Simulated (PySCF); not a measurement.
## Geometry relaxation, with input and output: C₃H₄Si (part 1 of 4)

- system: C₃H₄Si, multiplicity 3
- method: HF/6-31G*, UHF (PySCF 2.14.0)

The geometry comes from this level: GFN2-xTB. Figures and captions count atoms from 1; the log counts them from 0 in places.

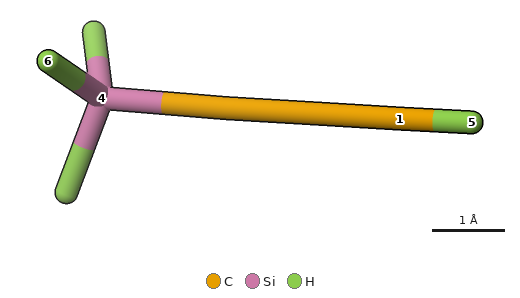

**Figure 1.** The input geometry (stick view, seen at a tilt; atoms are numbered from 1 in the order of the input). Bond lengths as drawn: C–C 1.25 to 1.28 Å, C–H 1.05 Å, C–Si 1.82 Å and H–Si 1.47 Å.

Key numbers

```csv
quantity,value
outcome,converged
total energy,−404.731805 hartree
basis functions,68
⟨S²⟩,2.417
dipole moment,0.52 D
hardware,"1 thread of Arm Neoverse V1, 24 GiB of memory available, shared host"
wall time,42 s
peak memory,0.2 GiB
```

Notes

Also noted for this run: spin contamination. ⟨S²⟩ is 2.42 against 2.00 for a pure state: the solution is spin-contaminated.

The input (job.py)
```python
from pyscf import gto
from pyscf.geomopt.geometric_solver import kernel as optimise

mol = gto.M(
    atom='''
C        0.078900       1.471740      -2.256450
C        0.053420       0.786770      -1.211590
C        0.029210       0.083770      -0.139270
Si      -0.048200      -0.904090       1.385920
H        0.091880       2.048240      -3.131740
H       -0.774230      -0.142390       2.409550
H        1.319300      -1.182190       1.840970
H       -0.750280      -2.161860       1.102620
''',
    charge=0,
    basis='6-31g*',
    max_memory=1860,
    spin=2,
    verbose=3,
)

myscf = mol.UHF()
myscf = myscf.density_fit(auxbasis='def2-universal-jkfit')
myscf.conv_tol = 1e-10
converged, mol_eq = optimise(myscf, maxsteps=60, convergence_set='GAU_TIGHT')
print('converged:', converged)
print(mol_eq.tostring())

myscf.reset(mol_eq)
mol = mol_eq
myscf.kernel()
if not myscf.converged:
    myscf = myscf.newton().run(myscf.mo_coeff, myscf.mo_occ)
e_final = myscf.e_tot
print(f'total energy: {e_final:.8f} hartree')
```

Command:
```bash
OMP_NUM_THREADS=1 python job.py
```

Output
```
#|     Arguments passed to driver run_optimizer():      |#
convergence_set           GAU_TIGHT
customengine              <pyscf.geomopt.geometric_solver.PySCFEngine object>
maxiter                   60
----------------------------------------------------------
Custom engine selected.
Bonds will be generated from interatomic distances less than 1.20 times sum of covalent radii
24 internal coordinates being used (instead of 24 Cartesians)
Internal coordinate system (atoms numbered from 1):
Distance 1-2
Distance 1-5
Distance 2-3
Distance 3-4
Distance 4-6
Distance 4-7
Distance 4-8
Angle 3-4-6
Angle 3-4-7
Angle 3-4-8
Angle 6-4-7
Angle 6-4-8
Angle 7-4-8
LinearAngleX 2-1-5
LinearAngleY 2-1-5
LinearAngleX 1-2-3
LinearAngleY 1-2-3
LinearAngleX 2-3-4
LinearAngleY 2-3-4
Translation-X 1-8
Translation-Y 1-8
Translation-Z 1-8
Rotation-A 1-8
Rotation-B 1-8
Rotation-C 1-8
<class 'geometric.internal.Distance'> : 7
<class 'geometric.internal.Angle'> : 6
<class 'geometric.internal.LinearAngle'> : 6
<class 'geometric.internal.TranslationX'> : 1
<class 'geometric.internal.TranslationY'> : 1
<class 'geometric.internal.TranslationZ'> : 1
<class 'geometric.internal.RotationA'> : 1
<class 'geometric.internal.RotationB'> : 1
<class 'geometric.internal.RotationC'> : 1
> ===== Optimization Info: ====
> Job type: Energy minimization
> Maximum number of optimization cycles: 60
> Initial / maximum trust radius (Angstrom): 0.100 / 0.300
> Convergence Criteria:
> Will converge when all 5 criteria are reached:
>  |Delta-E| < 1.00e-06
>  RMS-Grad  < 1.00e-05
>  Max-Grad  < 1.50e-05
>  RMS-Disp  < 4.00e-05
>  Max-Disp  < 6.00e-05
> === End Optimization Info ===

Geometry optimization cycle 1
Cartesian coordinates (Angstrom)
 Atom        New coordinates             dX        dY        dZ
   C   0.078900   1.471740  -2.256450    0.000000  0.000000  0.000000
   C   0.053420   0.786770  -1.211590    0.000000  0.000000  0.000000
   C   0.029210   0.083770  -0.139270    0.000000  0.000000  0.000000
  Si  -0.048200  -0.904090   1.385920    0.000000  0.000000  0.000000
   H   0.091880   2.048240  -3.131740    0.000000  0.000000  0.000000
   H  -0.774230  -0.142390   2.409550    0.000000  0.000000  0.000000
   H   1.319300  -1.182190   1.840970    0.000000  0.000000  0.000000
   H  -0.750280  -2.161860   1.102620    0.000000  0.000000  0.000000

WARN: Mole.unit (angstrom) is changed to Bohr

WARN: HOMO -0.118212417772101 >= LUMO -0.118226761072348

converged SCF energy = -404.729801683539  <S^2> = 2.3467502  2S+1 = 3.222887
--------------- DFUHF_Scanner gradients ---------------
         x                y                z
0 C    -0.0006483233    -0.0122976279     0.0188640779
1 C     0.0003900206     0.0059631065    -0.0092092553
2 C     0.0002571726     0.0081215667    -0.0123464361
3 Si    -0.0001215774    -0.0011876343     0.0018776568
4 H    -0.0001036436    -0.0044576040     0.0067752996
5 H     0.0008641747     0.0001462992    -0.0026643896
6 H    -0.0014590985     0.0013352083    -0.0020738381
7 H     0.0008212749     0.0023766855    -0.0012231153
----------------------------------------------
cycle 1: E = -404.729801684  dE = -404.73  norm(grad) = 0.0306777
Step    0 : Gradient = 1.085e-02/2.253e-02 (rms/max) Energy = -404.7298016835
Hessian Eigenvalues: 5.00000e-02 5.00000e-02 5.00000e-02 ... 4.01317e-01 7.23141e-01 8.33751e-01

Geometry optimization cycle 2
Cartesian coordinates (Angstrom)
 Atom        New coordinates             dX        dY        dZ
   C   0.080174   1.491490  -2.286837    0.001274  0.019750 -0.030387
   C   0.052509   0.796369  -1.225430   -0.000911  0.009599 -0.013840
   C   0.027792   0.085493  -0.141078   -0.001418  0.001723 -0.001808
  Si  -0.048315  -0.908508   1.392671   -0.000115 -0.004418  0.006751
   H   0.094821   2.073412  -3.171337    0.002941  0.025172 -0.039597
   H  -0.774142  -0.161044   2.435908    0.000088 -0.018654  0.026358
   H   1.317246  -1.199015   1.866421   -0.002054 -0.016825  0.025451
   H  -0.750084  -2.178207   1.129693    0.000196 -0.016347  0.027073
converged SCF energy = -404.730842106828  <S^2> = 2.3805215  2S+1 = 3.2437765
--------------- DFUHF_Scanner gradients ---------------
         x                y                z
0 C    -0.0001805585    -0.0011057949     0.0017583582
1 C     0.0002005406     0.0022872665    -0.0035686899
2 C     0.0000307914    -0.0011172240     0.0016882053
3 Si    -0.0000573598    -0.0002075647     0.0003314925
4 H     0.0000439242     0.0005068113    -0.0007815861
5 H    -0.0002066633     0.0001501366     0.0003555389
6 H     0.0003694537    -0.0001282301     0.0002085331
7 H    -0.0002001283    -0.0003854006     0.0000081481
----------------------------------------------
cycle 2: E = -404.730842107  dE = -0.00104042  norm(grad) = 0.00529683
Step    1 : Displace = 2.929e-02/4.701e-02 (rms/max) Trust = 1.000e-01 (=) Grad = 1.873e-03/4.244e-03 (rms/max) E (change) = -404.7308421068 (-1.040e-03) Quality = 0.935
Hessian Eigenvalues: 5.00000e-02 5.00000e-02 5.00000e-02 ... 4.06254e-01 7.60557e-01 7.97186e-01

Geometry optimization cycle 3
Cartesian coordinates (Angstrom)
 Atom        New coordinates             dX        dY        dZ
   C   0.080469   1.490335  -2.285216    0.000295 -0.001155  0.001620
   C   0.051534   0.795070  -1.222914   -0.000975 -0.001299  0.002516
   C   0.026609   0.085340  -0.140255   -0.001183 -0.000153  0.000823
  Si  -0.048393  -0.907783   1.391607   -0.000078  0.000725 -0.001063
   H   0.095752   2.071463  -3.168931    0.000931 -0.001949  0.002406
   H  -0.773417  -0.160645   2.434043    0.000726  0.000400 -0.001865
   H   1.316785  -1.197255   1.863542   -0.000461  0.001760 -0.002879
   H  -0.749339  -2.176535   1.128135    0.000745  0.001672 -0.001558
converged SCF energy = -404.730856940303  <S^2> = 2.3798378  2S+1 = 3.2433549
--------------- DFUHF_Scanner gradients ---------------
         x                y                z
0 C    -0.0001489794    -0.0004115486     0.0006936885
1 C     0.0001041655     0.0010919408    -0.0017121785
2 C     0.0000589226    -0.0006690493     0.0009951262
3 Si    -0.0000547111    -0.0000382513     0.0000809238
4 H     0.0000427298    -0.0000052777    -0.0000097055
5 H     0.0000225236    -0.0000226628    -0.0000352036
6 H    -0.0000466559     0.0000121994    -0.0000193351
7 H     0.0000220050     0.0000426494     0.0000066840
----------------------------------------------
cycle 3: E = -404.73085694  dE = -1.48335e-05  norm(grad) = 0.00250383
Step    2 : Displace = 2.469e-03/3.406e-03 (rms/max) Trust = 1.414e-01 (+) Grad = 8.852e-04/2.033e-03 (rms/max) E (change) = -404.7308569403 (-1.483e-05) Quality = 1.263
Hessian Eigenvalues: 5.00000e-02 5.00000e-02 5.00000e-02 ... 4.16553e-01 5.07765e-01 8.10385e-01

Geometry optimization cycle 4
Cartesian coordinates (Angstrom)
 Atom        New coordinates             dX        dY        dZ
   C   0.081031   1.490026  -2.284995    0.000562 -0.000309  0.000222
   C   0.050588   0.794661  -1.221766   -0.000946 -0.000408  0.001148
   C   0.025187   0.085787  -0.140245   -0.001421  0.000446  0.000010
  Si  -0.048470  -0.907496   1.391207   -0.000077  0.000287 -0.000400
   H   0.096741   2.070954  -3.168713    0.000989 -0.000509  0.000218
   H  -0.773179  -0.160828   2.434302    0.000238 -0.000183  0.000259
   H   1.317180  -1.196552   1.862309    0.000395  0.000703 -0.001233
   H  -0.749078  -2.176562   1.127911    0.000261 -0.000027 -0.000224
converged SCF energy = -404.73085984337  <S^2> = 2.379717  2S+1 = 3.2432804
--------------- DFUHF_Scanner gradients ---------------
         x                y                z
0 C    -0.0001278834    -0.0000661566     0.0001599961
1 C     0.0000234228     0.0001501869    -0.0002457922
2 C     0.0000969493    -0.0000959479     0.0001086777
3 Si    -0.0000499725     0.0000522100    -0.0000575553
4 H     0.0000542680    -0.0000614088     0.0000686283
5 H     0.0000097417    -0.0000043563    -0.0000181865
6 H    -0.0000161625     0.0000073832    -0.0000123572
7 H     0.0000096365     0.0000180897    -0.0000034111
----------------------------------------------
cycle 4: E = -404.730859843  dE = -2.90307e-06  norm(grad) = 0.000426111
Step    3 : Displace = 1.063e-03/1.543e-03 (rms/max) Trust = 2.000e-01 (+) Grad = 1.507e-04/2.890e-04 (rms/max) E (change) = -404.7308598434 (-2.903e-06) Quality = 1.153
Hessian Eigenvalues: 5.00000e-02 5.00000e-02 5.00000e-02 ... 4.23693e-01 4.95478e-01 8.23039e-01

Geometry optimization cycle 5
Cartesian coordinates (Angstrom)
 Atom        New coordinates             dX        dY        dZ
   C   0.081595   1.490019  -2.285231    0.000564 -0.000008 -0.000236
   C   0.050165   0.794717  -1.221624   -0.000423  0.000056  0.000142
   C   0.024202   0.086068  -0.140229   -0.000985  0.000281  0.000016
  Si  -0.048546  -0.907518   1.391273   -0.000075 -0.000022  0.000066
   H   0.097178   2.071004  -3.169014    0.000438  0.000050 -0.000301
   H  -0.773038  -0.161224   2.434816    0.000141 -0.000396  0.000513
   H   1.317370  -1.196301   1.861846    0.000190  0.000251 -0.000463
   H  -0.748928  -2.176773   1.128173    0.000150 -0.000212  0.000263
converged SCF energy = -404.730860228255  <S^2> = 2.3799021  2S+1 = 3.2433946
--------------- DFUHF_Scanner gradients ---------------
         x                y                z
0 C    -0.0001247626     0.0000492323    -0.0000167167
1 C     0.0000034829    -0.0000677628     0.0000955743
2 C     0.0001044258     0.0000150186    -0.0000639974
3 Si    -0.0000467359     0.0000256096    -0.0000192777
4 H     0.0000627196    -0.0000258909     0.0000107588
5 H     0.0000052000    -0.0000049184    -0.0000058188
6 H    -0.0000096497     0.0000013583    -0.0000027350
7 H     0.0000053199     0.0000073533     0.0000022124
----------------------------------------------
cycle 5: E = -404.730860228  dE = -3.84885e-07  norm(grad) = 0.000235456
Step    4 : Displace = 5.928e-04/1.025e-03 (rms/max) Trust = 2.828e-01 (+) Grad = 8.325e-05/1.352e-04 (rms/max) E (change) = -404.7308602283 (-3.849e-07) Quality = 1.493
Hessian Eigenvalues: 5.00000e-02 5.00000e-02 5.00000e-02 ... 4.20526e-01 6.76577e-01 8.88331e-01

Geometry optimization cycle 6
Cartesian coordinates (Angstrom)
 Atom        New coordinates             dX        dY        dZ
   C   0.082984   1.489856  -2.285597    0.001389 -0.000163 -0.000366
   C   0.049485   0.794861  -1.221496   -0.000680  0.000144  0.000128
   C   0.022113   0.086580  -0.140098   -0.002089  0.000512  0.000131
  Si  -0.048731  -0.907554   1.391406   -0.000186 -0.000036  0.000133
   H   0.097804   2.071045  -3.169373    0.000626  0.000041 -0.000359
   H  -0.772790  -0.161930   2.435795    0.000248 -0.000706  0.000980
   H   1.317797  -1.195691   1.860769    0.000426  0.000610 -0.001076
   H  -0.748662  -2.177176   1.128604    0.000266 -0.000403  0.000430
converged SCF energy = -404.730860775189  <S^2> = 2.3801184  2S+1 = 3.243528
--------------- DFUHF_Scanner gradients ---------------
         x                y                z
0 C    -0.0001318496     0.0001628742    -0.0001865749
1 C    -0.0000096064    -0.0002589223     0.0003948661
2 C     0.0001047291     0.0001115892    -0.0002126761
3 Si    -0.0000401723    -0.0000130862     0.0000357751
4 H     0.0000786617     0.0000129652    -0.0000557474
5 H    -0.0000062940     0.0000031580     0.0000135541
6 H     0.0000104004    -0.0000052494     0.0000082551
7 H    -0.0000058689    -0.0000133288     0.0000025481
----------------------------------------------
cycle 6: E = -404.730860775  dE = -5.46934e-07  norm(grad) = 0.000619363
Step    5 : Displace = 1.197e-03/2.155e-03 (rms/max) Trust = 3.000e-01 (+) Grad = 2.190e-04/4.723e-04 (rms/max) E (change) = -404.7308607752 (-5.469e-07) Quality = 1.624
Hessian Eigenvalues: 1.36571e-02 5.00000e-02 5.00000e-02 ... 4.22532e-01 6.78086e-01 1.24401e+00

Geometry optimization cycle 7
Cartesian coordinates (Angstrom)
 Atom        New coordinates             dX        dY        dZ
   C   0.087691   1.489079  -2.286500    0.004707 -0.000777 -0.000903
   C   0.047761   0.795243  -1.221235   -0.001724  0.000382  0.000261
   C   0.015686   0.088057  -0.139597   -0.006427  0.001478  0.000501
  Si  -0.049342  -0.907569   1.391685   -0.000610 -0.000014  0.000280
   H   0.099110   2.071084  -3.169997    0.001306  0.000039 -0.000624
   H  -0.772037  -0.163969   2.438558    0.000753 -0.002039  0.002763
   H   1.318989  -1.193695   1.857315    0.001192  0.001996 -0.003454
   H  -0.747858  -2.178240   1.129780    0.000803 -0.001064  0.001176
converged SCF energy = -404.730862328767  <S^2> = 2.3805219  2S+1 = 3.2437767
--------------- DFUHF_Scanner gradients ---------------
         x                y                z
0 C    -0.0001771327     0.0003588913    -0.0004652114
1 C    -0.0000088672    -0.0005825465     0.0008940351
2 C     0.0000834997     0.0002811986    -0.0004660032
3 Si    -0.0000186484    -0.0000903958     0.0001423147
4 H     0.0001272169     0.0000787224    -0.0001784900
5 H    -0.0000250453     0.0000159821     0.0000447930
6 H     0.0000432563    -0.0000154782     0.0000256056
7 H    -0.0000242793    -0.0000463739     0.0000029560
----------------------------------------------
cycle 7: E = -404.730862329  dE = -1.55358e-06  norm(grad) = 0.00138201
Step    6 : Displace = 3.638e-03/6.614e-03 (rms/max) Trust = 3.000e-01 (=) Grad = 4.886e-04/1.067e-03 (rms/max) E (change) = -404.7308623288 (-1.554e-06) Quality = 1.673
Hessian Eigenvalues: 2.98969e-03 5.00000e-02 5.00000e-02 ... 4.24705e-01 6.75028e-01 1.67966e+00

Geometry optimization cycle 8
Cartesian coordinates (Angstrom)
 Atom        New coordinates             dX        dY        dZ
   C   0.107761   1.485163  -2.289453    0.020070 -0.003916 -0.002953
   C   0.041778   0.796491  -1.220306   -0.005983  0.001248  0.000929
   C  -0.009859   0.093800  -0.137519   -0.025544  0.005742  0.002078
  Si  -0.051865  -0.907308   1.392357   -0.002523  0.000260  0.000671
   H   0.102552   2.070944  -3.171092    0.003441 -0.000139 -0.001094
   H  -0.769031  -0.171666   2.448862    0.003006 -0.007697  0.010304
   H   1.323372  -1.185402   1.843182    0.004383  0.008294 -0.014133
   H  -0.744709  -2.182032   1.133979    0.003150 -0.003792  0.004199
converged SCF energy = -404.730869439057  <S^2> = 2.3819804  2S+1 = 3.2446759
--------------- DFUHF_Scanner gradients ---------------
         x                y                z
0 C    -0.0004079431     0.0008436329    -0.0011010558
1 C     0.0000716559    -0.0014093160     0.0021397823
2 C    -0.0000557144     0.0007526752    -0.0011398430
3 Si     0.0000773542    -0.0002947906     0.0004072197
4 H     0.0003284348     0.0002389445    -0.0005168770
5 H    -0.0000760312     0.0000511235     0.0001328538
6 H     0.0001369897    -0.0000440972     0.0000746763
7 H    -0.0000747458    -0.0001381723     0.0000032437
----------------------------------------------
cycle 8: E = -404.730869439  dE = -7.11029e-06  norm(grad) = 0.00336112
Step    7 : Displace = 1.449e-02/2.627e-02 (rms/max) Trust = 3.000e-01 (=) Grad = 1.188e-03/2.563e-03 (rms/max) E (change) = -404.7308694391 (-7.110e-06) Quality = 1.956
Eigenvalues below 1.0000e-05 (-9.7370e+01) - returning guess
Hessian Eigenvalues: 5.00000e-02 5.00000e-02 5.00000e-02 ... 3.87848e-01 6.92612e-01 7.56346e-01
```
